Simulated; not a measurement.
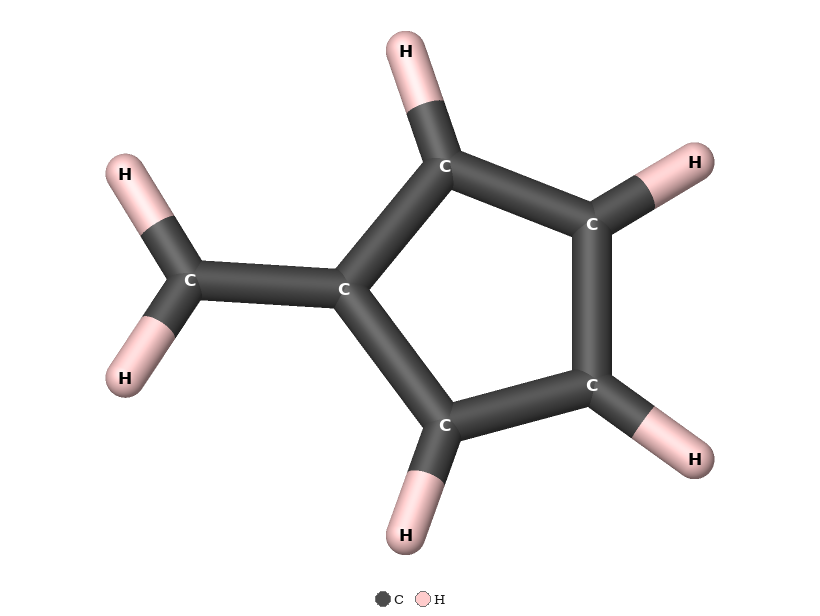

Starting geometry of the run.

Input:

```yaml
crystal:
  periodic: [false, false, false]
  atoms:
    - {symbol: C, position_ang: [-0.818070, -1.597615, 0.906600]}
    - {symbol: C, position_ang: [-0.269851, -0.537824, 0.305541]}
    - {symbol: C, position_ang: [0.652901, 0.430422, 0.902617]}
    - {symbol: C, position_ang: [0.964811, 1.337498, -0.041678]}
    - {symbol: C, position_ang: [0.261537, 0.997412, -1.282683]}
    - {symbol: C, position_ang: [-0.471641, -0.113374, -1.081747]}
    - {symbol: H, position_ang: [-1.493448, -2.259817, 0.376512]}
    - {symbol: H, position_ang: [-0.605429, -1.830171, 1.944066]}
    - {symbol: H, position_ang: [1.002394, 0.394645, 1.924445]}
    - {symbol: H, position_ang: [1.624930, 2.186303, 0.076558]}
    - {symbol: H, position_ang: [0.333229, 1.561631, -2.202858]}
    - {symbol: H, position_ang: [-1.104366, -0.624209, -1.793272]}
basis:
  gaussian: {orbitals: "6-31G*"}
magnetization: {spin_polarized: true, initial_magnetization: 0}
hamiltonian: {xc: {name: BLYP}}
md: {timestep: 2 fs, n_steps: 30, ensemble: nve, temperature: 700, initial_velocities: maxwell_boltzmann, seed: 158}
```

It was started with:

```sh
dft run in.yaml --threads 4 --pin off --events-out ev --progress --plain --max-ram 10444MiB
```

Result (its end):

```
mean field -6314.52069126 eV, -232.0543552680 hartree, gradient 2.7e-5 eV, S^2 0.000000; 0 other end points of the search recorded, 0 dependent functions left out
the calculation of the forces begins
reference -6314.52098425 eV, -232.0543660351 hartree; 21, 21 occupied and 81, 81 virtual orbitals, 1242 factors
md step    29: t =    58.00 fs  T =   317.5 K  F+E_penalty+E_count = -6314.52069126 eV  E_kin = 0.410375 eV  conserved = -6314.11031646 eV  (37 SCF iters)
these checks for a lower state are left out or cut short: starts, cluster_reference, orbital_swaps, neighbouring_geometries, increment
1242 factors; their error is unknown
mean field -6314.74748499 eV, -232.0626897839 hartree, gradient 2.3e-5 eV, S^2 0.000000; 0 other end points of the search recorded, 0 dependent functions left out
the calculation of the forces begins
reference -6314.74777824 eV, -232.0627005604 hartree; 21, 21 occupied and 81, 81 virtual orbitals, 1242 factors
1242 factors; their error is unknown
mean field -6314.74748499 eV, -232.0626897839 hartree, gradient 3.1e-5 eV, S^2 0.000000; 1 other end points of the search recorded, 0 dependent functions left out
the calculation of the forces begins
reference -6314.74777823 eV, -232.0627005604 hartree; 21, 21 occupied and 81, 81 virtual orbitals, 1242 factors
md step    30: t =    60.00 fs  T =   455.5 K  F+E_penalty+E_count = -6314.74748499 eV  E_kin = 0.588777 eV  conserved = -6314.15870760 eV  (36 SCF iters)
Total energy: -6314.74777823 eV, -232.0627005604 hartree
Atom 0 at    -0.751284    -1.611510     0.840983 Å, force    -1.341620    -2.205709     1.799933 eV/Å
Atom 1 at    -0.288250    -0.496918     0.286880 Å, force    -0.414475     0.024511     1.212384 eV/Å
Atom 2 at     0.665650     0.461921     0.964263 Å, force    -0.817383     0.009564    -1.321645 eV/Å
Atom 3 at     0.972368     1.343165    -0.024062 Å, force     0.356240     0.104455    -0.666679 eV/Å
Atom 4 at     0.302007     0.923753    -1.282512 Å, force    -0.050035     0.685965    -0.807538 eV/Å
Atom 5 at    -0.594551    -0.091039    -1.072990 Å, force     1.574003     0.677260    -0.096759 eV/Å
Atom 6 at    -1.541129    -2.307418     0.435404 Å, force     0.814912     0.761283    -0.138905 eV/Å
Atom 7 at    -0.458030    -1.903497     1.871942 Å, force     0.051193     0.132587    -0.417024 eV/Å
Atom 8 at     0.896578     0.590793     2.015099 Å, force     0.009787    -0.481179     0.234659 eV/Å
Atom 9 at     1.633980     2.211315     0.043047 Å, force    -0.055780    -0.001708     0.014802 eV/Å
Atom 10 at     0.539241     1.340341    -2.264759 Å, force    -0.092097     0.311394     0.036910 eV/Å
Atom 11 at    -1.149524    -0.656296    -1.821887 Å, force    -0.034744    -0.018423     0.149861 eV/Å
Dipole moment:    -0.020899    -0.071427     0.036270 e Å
```

The calculation finished and met its thresholds.

Run time: the run behind this (12 atoms in its input) took 45 s on 4 threads of Intel Xeon Platinum 8488C. The host was shared with other jobs. The program was a development build.
